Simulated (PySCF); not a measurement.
## NMR shielding calculation, with input and output: C2H7AlFOS (charge −1)

System: C2H7AlFOS, charge −1.
Method: GIAO PBE0/pcSseg-1 NMR shielding, non-relativistic, gas phase (PySCF 2.14.0).

The geometry comes from this level: GFN2-xTB. Figures and captions count atoms from 1; the log counts them from 0 in places.

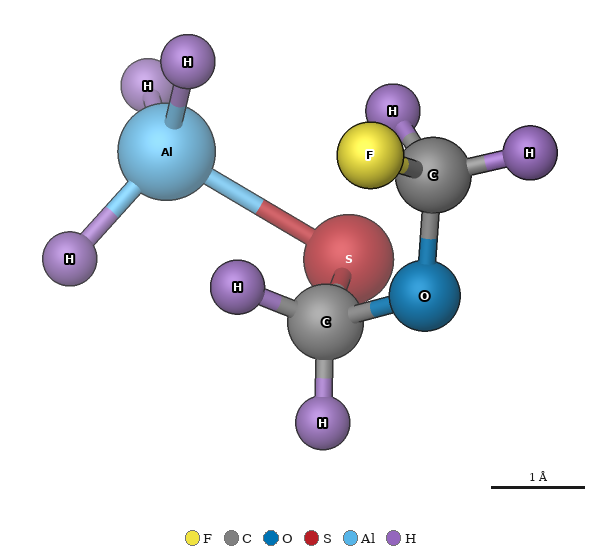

Figure 1. The structure as given in the input (ball-and-stick view, seen at a tilt). Sticks mark near contacts. Bond lengths as drawn: Al–H 1.58 to 1.60 Å, Al–S 2.30 Å, C–F 1.39 Å, C–H 1.09 to 1.10 Å, C–O 1.36 to 1.42 Å and C–S 1.81 Å.

**The input**
```
{"job": {"kind": "nmr", "xc": "PBE0", "basis": "pcSseg-1"}, "charge": -1, "multiplicity": 1}
F      2.118377     1.542737     0.427185
C      1.522601     0.978210    -0.695753
O      1.661324    -0.374621    -0.686814
C      0.577561    -1.077386    -0.101660
S     -0.917841    -1.031193    -1.112656
Al    -2.075966    -0.100425     0.637032
H      2.067360     1.392744    -1.553666
H      0.471740     1.304049    -0.684503
H      0.348922    -0.681151     0.900457
H      0.919552    -2.109789    -0.023926
H     -3.569147     0.027237     0.142611
H     -1.809499    -1.153914     1.816108
H     -1.319371     1.283988     0.917858
```

The first line tells a small driver script what to run in PySCF; the rest is the geometry in Å.

Hardware: 1 CPU thread, shared host.

Launch command:
```bash
OMP_NUM_THREADS=1 python <driver script> task.json out
```

**Log**
```
coarse grid: 11936 points
cycle   1  E = -895.4487525575  dE =  4.102e-01  |g| = 6.878e-01  |ddm| = 3.089e+00
cycle   2  E = -895.4069338511  dE =  4.182e-02  |g| = 9.051e-01  |ddm| = 1.166e+00
cycle   3  E = -895.5418854168  dE = -1.350e-01  |g| = 6.575e-02  |ddm| = 5.733e-01
cycle   4  E = -895.5427638791  dE = -8.785e-04  |g| = 3.009e-02  |ddm| = 1.031e-01
cycle   5  E = -895.5429599824  dE = -1.961e-04  |g| = 7.536e-03  |ddm| = 3.786e-02
cycle   6  E = -895.5429682190  dE = -8.237e-06  |g| = 3.793e-03  |ddm| = 7.747e-03
cycle   7  E = -895.5429707490  dE = -2.530e-06  |g| = 4.449e-04  |ddm| = 2.862e-03
final grid: 106472 points
cycle   8  E = -895.5980839557  dE = -2.832e-05  |g| = 1.016e-02  |ddm| = 2.437e-02
cycle   9  E = -895.5980679471  dE =  1.601e-05  |g| = 1.394e-02  |ddm| = 1.367e-02
cycle  10  E = -895.5981025384  dE = -3.459e-05  |g| = 8.185e-04  |ddm| = 8.137e-03
cycle  11  E = -895.5981026677  dE = -1.293e-07  |g| = 2.555e-04  |ddm| = 8.522e-04
cycle  12  E = -895.5981026789  dE = -1.113e-08  |g| = 9.371e-05  |ddm| = 2.776e-04
cycle  13  E = -895.5981026804  dE = -1.533e-09  |g| = 2.206e-05  |ddm| = 8.197e-05
cycle  14  E = -895.5981026805  dE = -9.982e-11  |g| = 3.241e-06  |ddm| = 2.508e-05
```

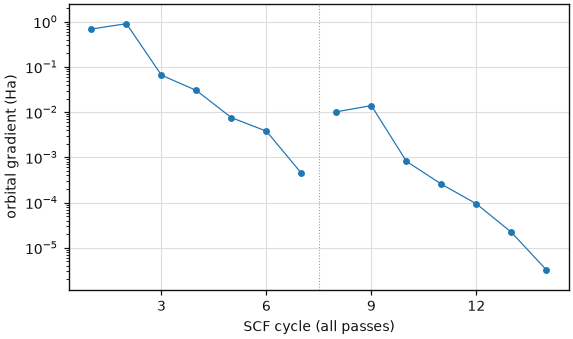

Figure 2. Convergence of the self-consistent field: orbital gradient against the SCF cycle. The dotted line marks the change from a coarse to the final integration grid. The first 7 cycles use a coarse grid, the final grid takes over at cycle 8, and the field converges after 14 cycles in all.

```
converged SCF energy = -895.5981026805

GIAO shielding tensors (ppm)
atom      isotropic    diamagn.    paramagn.     s11        s22        s33       span
  0 F      356.843     474.131    -117.288    250.855    377.909    441.765    190.910
  1 C       82.757     242.000    -159.242     51.590     79.487    117.196     65.606
  2 O      225.827     395.346    -169.518    171.183    203.798    302.500    131.317
  3 C      106.052     249.306    -143.254     55.142    108.444    154.569     99.427
  4 S      699.655    1058.849    -359.193    428.988    700.905    969.073    540.086
  5 Al     442.848     794.799    -351.951    420.875    433.960    473.709     52.833
  6 H       26.605      28.152      -1.547     21.457     27.397     30.960      9.503
  7 H       25.158      28.985      -3.827     21.289     25.481     28.703      7.414
  8 H       26.591      31.777      -5.185     20.783     29.255     29.736      8.953
  9 H       26.463      30.709      -4.245     19.870     27.459     32.061     12.192
 10 H       27.648      29.416      -1.768     24.498     25.428     33.018      8.520
 11 H       27.783      29.535      -1.753     24.363     26.486     32.498      8.135
 12 H       27.508      29.664      -2.157     23.718     27.940     30.866      7.148
```

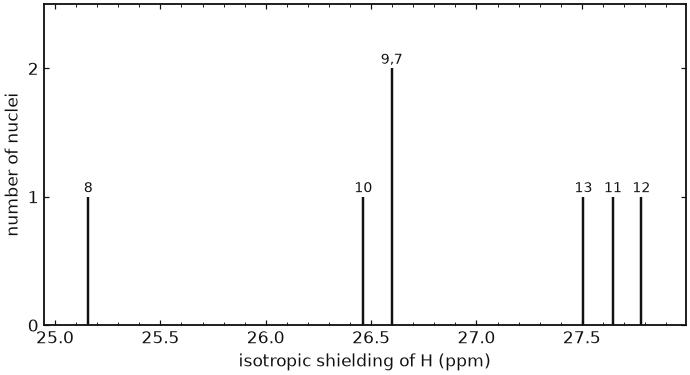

Figure 3. Isotropic shieldings of the hydrogen nuclei in this fixed geometry, labelled by atom number; shielding grows to the right, so chemical shift grows to the left. The least shielded is H8 (25.2 ppm), the most shielded H12 (27.8 ppm).

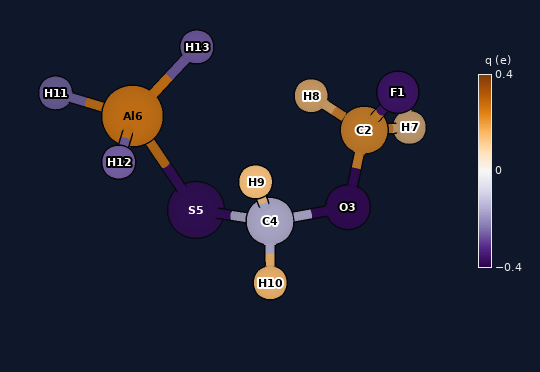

Figure 4. IAO charges, as the colour of each atom (ball-and-stick view, seen at a tilt; atoms are numbered from 1 in the order of the input). By element: F −0.36, C −0.14 to +0.22, O −0.38, S −0.38, Al +0.26 and H −0.26 to +0.15 e.

**Results in brief**

- outcome: converged
- total energy: −895.598103 hartree
- HOMO: −2.02 eV
- LUMO: 4.88 eV
- isotropic shielding, F: 356.8 ppm
- isotropic shielding, C: 82.8 to 106.1 ppm
- isotropic shielding, O: 225.8 ppm
- isotropic shielding, S: 699.7 ppm
- isotropic shielding, Al: 442.8 ppm
- wall time: 26 s
- peak memory: 0.71 GiB

Hardware: one thread of Arm Neoverse N1. The machine was shared with other jobs.
